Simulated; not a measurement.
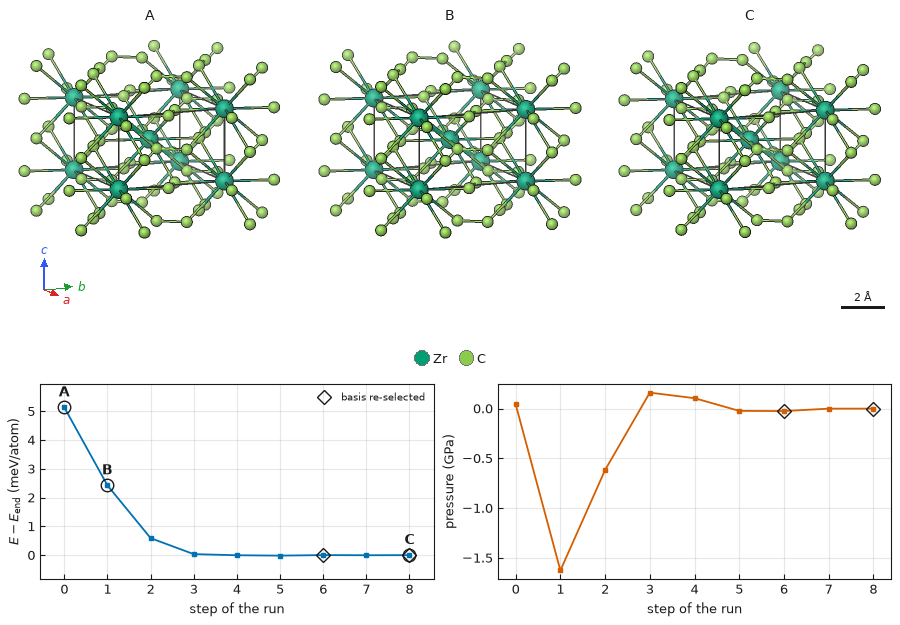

Frames of a relaxation of a crystal of ZrC₄ (a generated structure, set up in I4/m), marked on the history of the run. The picture is a ball-and-stick view of the conventional cell (2 times the calculation's cell), seen slightly off an axis. Lengths and directions refer to the drawn axes.

Level of theory: DFT PBE, scalar-relativistic, plane waves, PAW.

The input:
```yaml
crystal:
  lattice:
    - [-2.6800953926, 2.6800953926, 1.722334696]
    - [2.6800953926, -2.6800953926, 1.722334696]
    - [2.6800953926, 2.6800953926, -1.722334696]
  atoms:
    - { symbol: Zr, position: [0.0, 0.0, 0.0] }
    - { symbol: C, position: [0.4233453674, 0.8895822309, 0.3129275984] }
    - { symbol: C, position: [0.1104177691, 0.4233453674, 0.5337631365] }
    - { symbol: C, position: [0.8895822309, 0.5766546326, 0.4662368635] }
    - { symbol: C, position: [0.5766546326, 0.1104177691, 0.6870724016] }
basis:
  ecutwfc: 420
kpoints:
  mp_grid: { grid: [14, 14, 14] }
hamiltonian:
  xc: pbe
scf:
  occupations: { method: gaussian, width: 0.1 }
output:
  forces: true
  stress: true
  eigenvalues: true
  write_density: true
  write_potential: true
  elf: true
  volumetric_format: npy
relax:
  adjacent_minimum: "off"
  f_tol: 0.01
  max_steps: 80
  cell: { stress_tol: 0.05 }
```

Run as
```bash
dft run input.yaml --threads 1 --pin off --max-ram 2560MiB --backend cpu --events-out ev --progress --plain --runs-dir out
```

Describe the path.

Answer. The largest moves relative to the cell, 0.010 Å, are those of C2, C3, C4 and C5. C4 goes along [3 −1 0]. Zr stays in place. The volume changes by −1.0 %, with a = b 5.360 → 5.391 Å (+0.6 %), c 3.445 → 3.372 Å (−2.1 %). Some distances before and after: Zr1–Zr1 3.445 → 3.372 Å, C2–C5 1.441 → 1.456 Å, Zr1–C2 2.738 → 2.728 Å. The space group stays I4/m (No. 87). Over 6 accepted moves (8 points after the start) the energy falls by 5.1 meV per atom. Largest force component: 0.12 eV/Å at the start, 0.00077 eV/Å at the end. The pressure goes from 0.04 to 0.00 GPa. The SCF was repeated twice at an unchanged geometry on a basis and grid sized afresh for the cell, which shifted the energy by less than 0.05 meV per atom at most. The run took 2.6 min on 1 thread of Arm Neoverse V2, with other jobs on the host, peak memory 0.59 GiB. Energy changes below include the shifts from bases selected anew. From step 0 to 1: C atoms move most (0.02 Å), volume +1.0 %, energy −2.7 meV per atom. From step 1 to 8: volume −1.9 %, energy −2.4 meV per atom.
